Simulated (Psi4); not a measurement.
**BP86/def2-QZVPD (density fitting, core potential, sweep point 6) run of CH5Sb (SbH2Me)**

What is the vertical electron affinity of CH5Sb (SbH2Me) at BP86/def2-QZVPD (density fitting, core potential, sweep point 6)? Input form: a Python script.

The results are computed with Psi4 1.11.

**1. Starting point**

The species is CH5Sb (7 atoms), meant as a singlet with charge 0. SMILES: `[H][Sb]([H])[CH3]`. Geometry: a GFN2-xTB relaxation, a rough one for these elements and not checked as a minimum.

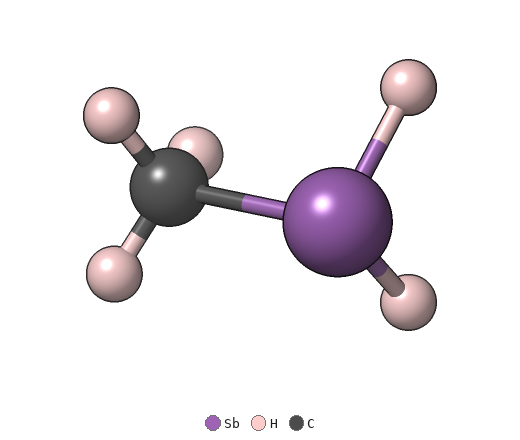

Viewed from a chosen angle; antimony purple, hydrogen pink, carbon dark grey.

**2. The energy at BP86/def2-QZVPD (density fitting, core potential, sweep point 6)**

run.py reads:

```python
import psi4

psi4.set_memory('1600 MB')
psi4.set_num_threads(1)
psi4.set_output_file('output.dat', False)

molecule = psi4.geometry("""
0 1
Sb     0.91024328     1.61675519     1.92442150
H      3.52802419     1.62433299     0.07167731
H     -0.34451597     3.87059374     0.01848152
C     -0.80250999    -1.38983687    -0.23517642
H      0.12071570    -3.16410073     0.20718957
H     -0.62602847    -1.01586007    -2.24057268
H     -2.78592874    -1.54188424     0.25397919
units au
symmetry c1
""")

psi4.set_options({
    'puream': True,
    'scf_type': 'df',
    'dft_radial_points': 99,
    'dft_spherical_points': 590,
})

e, wfn = psi4.energy('bp86/def2-QZVPD', molecule=molecule, return_wfn=True)
print(f'bp86/def2-QZVPD energy: {e:.10f} Eh')
for k, v in sorted(psi4.core.scalar_variables().items()):
    print(f'{k:45s} {v:18.10f}')
```

On the command line:

```sh
$ python run.py
```

output.dat, cut to the lines that bear on the results:

```text
[...]
    !!!  WARNING: ECP capability is in beta. Please check occupations closely.  !!!
[...]
  Running in c1 symmetry.
[...]
  Nuclear repulsion =   74.751963520597201
[...]
  Multiplicity = 1
[...]
  Nalpha       = 17
  Nbeta        = 17
[...]
    Number of basis functions: 316
[...]
   @DF-RKS iter   1:  -280.69307953341672   -8.73430e-01   4.21062e-03 ADIIS/DIIS
[...]
   @DF-RKS iter   9:  -281.49893017261832   -2.86658e-07   9.01500e-07 DIIS
[...]
    Orbital Energies [Eh]
    ---------------------
    Doubly Occupied:
       1A     -9.897430     2A     -5.487649     3A     -3.756320
       4A     -3.756049     5A     -3.751423     6A     -1.197914
       7A     -1.197321     8A     -1.193714     9A     -1.193537
      10A     -1.191071    11A     -0.639426    12A     -0.505517
      13A     -0.372295    14A     -0.370532    15A     -0.293629
      16A     -0.285086    17A     -0.229930
[...]
  @DF-RKS Final Energy:  -281.49893017261832
   => Energetics <=
    Nuclear Repulsion Energy =             74.7519635205972008
    One-Electron Energy =                -623.0137409585677233
    Two-Electron Energy =                 293.5451367150766373
    DFT Exchange-Correlation Energy =     -26.7822894497244341
    Empirical Dispersion Energy =           0.0000000000000000
    VV10 Nonlocal Energy =                  0.0000000000000000
    Total Energy =                       -281.4989301726183157
[...]
 Multipole Moments:
 ------------------------------------------------------------------------------------
     Multipole            Electronic (a.u.)      Nuclear  (a.u.)        Total (a.u.)
 ------------------------------------------------------------------------------------
 L = 1.  Multiply by 2.5417464519 to convert [e a0] to [Debye]
 Dipole X            :          8.5705560           -8.7122646           -0.1417086
 Dipole Y            :         15.1485026          -15.3930765           -0.2445738
 Dipole Z            :         15.0517503          -15.0715766           -0.0198263
 Magnitude           :                                                    0.2833562
[...]
```

The script printed:

```text
bp86/def2-QZVPD energy: -281.4989301726 Eh
CURRENT ENERGY                                   -281.4989301726
CURRENT REFERENCE ENERGY                         -281.4989301726
DD SOLVATION ENERGY                                 0.0000000000
DFT FUNCTIONAL TOTAL ENERGY                      -281.4989301726
DFT TOTAL ENERGY                                 -281.4989301726
DFT VV10 ENERGY                                     0.0000000000
DFT XC ENERGY                                     -26.7822894497
GRID ELECTRONS ALPHA                               16.9999994216
GRID ELECTRONS BETA                                16.9999994216
GRID ELECTRONS TOTAL                               33.9999988433
NUCLEAR REPULSION ENERGY                           74.7519635206
ONE-ELECTRON ENERGY                              -623.0137409586
PCM POLARIZATION ENERGY                             0.0000000000
PE ENERGY                                           0.0000000000
SCF ITERATION ENERGY                             -281.4989301726
SCF ITERATIONS                                      9.0000000000
SCF TOTAL ENERGY                                 -281.4989301726
TWO-ELECTRON ENERGY                               293.5451367151
XC GRID RADIAL POINTS                              99.0000000000
XC GRID SPHERICAL POINTS                          590.0000000000
XC GRID TOTAL POINTS                           391237.0000000000
```

Run time: 55 s. Hardware: 1 thread of Intel Xeon Platinum 8488C (Sapphire Rapids), shared host; peak memory 1.2 GiB.

**3. The doublet anion at the same level**

run.py reads:

```python
import psi4

psi4.set_memory('1600 MB')
psi4.set_num_threads(1)
psi4.core.set_output_file('run.log', False)

molecule = psi4.geometry("""
-1 2
Sb     0.91024328     1.61675519     1.92442150
H      3.52802419     1.62433299     0.07167731
H     -0.34451597     3.87059374     0.01848152
C     -0.80250999    -1.38983687    -0.23517642
H      0.12071570    -3.16410073     0.20718957
H     -0.62602847    -1.01586007    -2.24057268
H     -2.78592874    -1.54188424     0.25397919
units au
symmetry c1
""")

psi4.set_options(dict(reference='uks', puream=True, scf_type='df', dft_radial_points=99, dft_spherical_points=590, maxiter=150))

E, wfn = psi4.energy('bp86/def2-QZVPD', molecule=molecule, return_wfn=True)
print(f'total energy {E:.8f} hartree = {E * 27.211386:.5f} eV')
for k, v in sorted(psi4.core.scalar_variables().items()):
    print(f'{k:45s} {v:18.10f}')
```

On the command line:

```sh
$ python run.py
```

run.log, cut to the lines that bear on the results:

```text
[...]
    !!!  WARNING: ECP capability is in beta. Please check occupations closely.  !!!
[...]
  Running in c1 symmetry.
[...]
  Nuclear repulsion =   74.751963520597201
[...]
  Multiplicity = 2
[...]
  Nalpha       = 18
  Nbeta        = 17
[...]
    Number of basis functions: 316
[...]
   @DF-UKS iter   1:  -280.19269375484322   -3.73044e-01   4.97214e-03 ADIIS/DIIS
[...]
   @DF-UKS iter  13:  -281.48008387186474   -5.19280e-07   1.61935e-07 DIIS
[...]
   @S^2 Observed:                7.506243725E-01
[...]
    Orbital Energies [Eh]
    ---------------------
    Alpha Occupied:
       1A     -9.740208     2A     -5.328327     3A     -3.597542
       4A     -3.595707     5A     -3.592656     6A     -1.038674
       7A     -1.037825     8A     -1.035099     9A     -1.034134
      10A     -1.032238    11A     -0.484137    12A     -0.349971
      13A     -0.217967    14A     -0.216386    15A     -0.140376
      16A     -0.131337    17A     -0.077608    18A      0.072425
    Alpha Virtual:
      19A      0.094242    20A      0.102550    21A      0.127763
      22A      0.132426    23A      0.133788    24A      0.141954
      25A      0.162972    26A      0.165834    27A      0.184214
[...]
  @DF-UKS Final Energy:  -281.48008387186474
   => Energetics <=
    Nuclear Repulsion Energy =             74.7519635205972008
    One-Electron Energy =                -628.3306786526952692
    Two-Electron Energy =                 298.9917461983488920
    DFT Exchange-Correlation Energy =     -26.8931149381155699
    Empirical Dispersion Energy =           0.0000000000000000
    VV10 Nonlocal Energy =                  0.0000000000000000
    Total Energy =                       -281.4800838718647356
[...]
 Multipole Moments:
 ------------------------------------------------------------------------------------
     Multipole            Electronic (a.u.)      Nuclear  (a.u.)        Total (a.u.)
 ------------------------------------------------------------------------------------
 L = 1.  Multiply by 2.5417464519 to convert [e a0] to [Debye]
 Dipole X            :          9.2564617           -8.7122646            0.5441971
 Dipole Y            :         16.3593952          -15.3930765            0.9663187
 Dipole Z            :         15.7414337          -15.0715766            0.6698571
 Magnitude           :                                                    1.2956199
[...]
```

Standard output:

```text
total energy -281.48008387 hartree = -7659.46321 eV
CURRENT ENERGY                                   -281.4800838719
CURRENT REFERENCE ENERGY                         -281.4800838719
DD SOLVATION ENERGY                                 0.0000000000
DFT FUNCTIONAL TOTAL ENERGY                      -281.4800838719
DFT TOTAL ENERGY                                 -281.4800838719
DFT VV10 ENERGY                                     0.0000000000
DFT XC ENERGY                                     -26.8931149381
GRID ELECTRONS ALPHA                               18.0000025921
GRID ELECTRONS BETA                                16.9999993649
GRID ELECTRONS TOTAL                               35.0000019570
NUCLEAR REPULSION ENERGY                           74.7519635206
ONE-ELECTRON ENERGY                              -628.3306786527
PCM POLARIZATION ENERGY                             0.0000000000
PE ENERGY                                           0.0000000000
SCF ITERATION ENERGY                             -281.4800838719
SCF ITERATIONS                                     13.0000000000
SCF TOTAL ENERGY                                 -281.4800838719
TWO-ELECTRON ENERGY                               298.9917461983
XC GRID RADIAL POINTS                              99.0000000000
XC GRID SPHERICAL POINTS                          590.0000000000
XC GRID TOTAL POINTS                           391237.0000000000
```

Wall time 2.2 min (1 thread of Intel Xeon Platinum 8488C (Sapphire Rapids), shared host); peak memory 1.3 GiB.

**4. What came out**

At BP86/def2-QZVPD (density fitting, core potential, sweep point 6):

| quantity | value |
| --- | --- |
| singlet CH5Sb: total energy | -281.49893 Eh |
| singlet CH5Sb: dipole moment | 0.72 D |
| singlet CH5Sb: HOMO energy | -6.26 eV |
| singlet CH5Sb: LUMO energy | -1.16 eV |
| singlet CH5Sb: HOMO–LUMO gap | 5.10 eV |
| doublet anion: total energy | -281.48008 Eh |
| doublet anion: HOMO energy (highest over α and β) | 1.97 eV |
| doublet anion: LUMO energy (lowest over α and β) | 2.36 eV |
| doublet anion: ⟨S²⟩ | 0.751 |
| vertical electron affinity (to the doublet anion) | -0.513 eV |

The anion lies 0.51 eV (11.8 kcal/mol) above the neutral: the electron isn't bound at this level, and such a value depends on the basis. The HOMO (doublet anion) lies at positive energy, 1.97 eV, as semi-local functionals often give for anions; only total energies tell whether the electron is bound.
